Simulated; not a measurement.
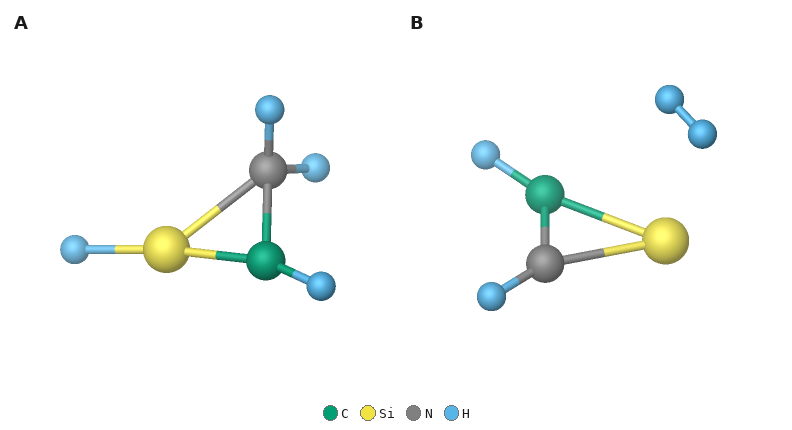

2 stationary structures of one formula. The species has charge +1 and is a spin singlet. Geometries: PBE0-D4/def2-TZVP. Electronic energies: RHF-CCSD(T) (frozen core)/def2-TZVPP, without zero-point energy. No frequency run is at hand to confirm each as a minimum. Each is one conformer, not always the lowest.

Which structure is the most stable?

B is lowest (C1); A lies 0.546 eV above it (Cs).

Time and hardware: two timed runs behind this (CCSD(T)/def2-TZVPP; inputs of 7 atoms) took 18 s of wall time each, on 2 threads of Arm Neoverse V1. The hosts were shared, so the times are rough. The program was a development build.
